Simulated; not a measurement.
```sh
dft run in.yaml --threads 2 --pin off --events-out ev --progress --plain --max-ram 4352MiB
```

```yaml
crystal:
  periodic: [false, false, false]
  atoms:
    - {symbol: Li, position_ang: [-0.514303, 2.616181, 1.545373]}
    - {symbol: S, position_ang: [1.014811, -0.941225, -0.318530]}
    - {symbol: Al, position_ang: [-1.610057, -0.498254, 0.378409]}
    - {symbol: H, position_ang: [0.852647, -2.083141, -1.009952]}
    - {symbol: H, position_ang: [1.065033, -0.186503, -1.430976]}
    - {symbol: H, position_ang: [-0.801992, 1.110986, 0.834952]}
basis:
  gaussian: {orbitals: def2-TZVPP}
total_charge: 1
hamiltonian: {xc: pbe0, dispersion: d4}
output: {orbitals: {seedname: orbitals}}
```

Describe the molecule in this file.

The species is AlH₃LiS⁺. This geometry has C1 symmetry. Coordination: 1 S trigonal pyramidal; 1 Al bent.

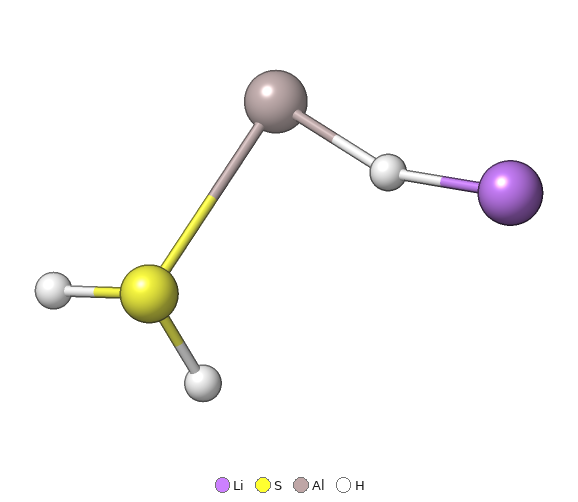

The PBE0-D4/def2-TZVPP run behind this (6 atoms in its input) needed 1.6 s (wall time) on 2 threads of Arm Neoverse V2. The host was shared with other jobs. The program was a development build.
